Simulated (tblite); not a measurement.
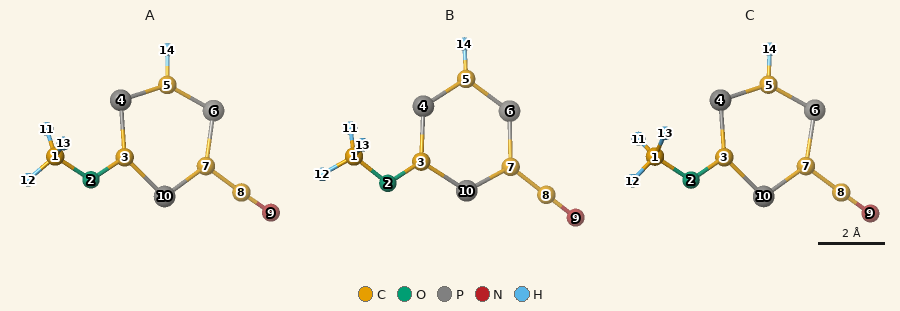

3 geometries from one relaxation of C5H4NOP3, in shuffled order. The picture is a ball-and-stick view, seen at a tilt.

The calculation used GFN2-xTB geometry optimisation, gas phase in tblite. 

Question: Put them in the order of the run, from the start to the converged end.

Answer: B, A, C. They are steps 0, 15, 63, at +53.9 kcal/mol, +1.12 kcal/mol relative to the last. Over 63 geometry steps the energy falls by 53.9 kcal/mol. H11 moves most after the best rigid fit: 0.51 Å. By element the largest moves are H 0.51 Å, P 0.23 Å, C 0.21 Å, N 0.20 Å, O 0.19 Å. Near-neighbour distances that change, for instance: P4–P10 2.904 → 3.238 Å, C1–H13 1.140 → 1.097 Å, P6–C7 1.722 → 1.758 Å, C8–N9 1.181 → 1.148 Å. Bond angles that change, for instance: C3–P4–C5 126.1° → 104.4°, P4–C5–P6 115.8° → 136.9°, P4–C3–P10 114.1° → 134.7°. Groups turn about C1–O2 by about 30°.

Cost: the GFN2-xTB geometry optimisation behind this (14 atoms in its input) took 0.46 s of wall time on one thread of Arm Neoverse V2, with a peak memory of 0.18 GiB. The host was shared with other jobs, which can slow a run.
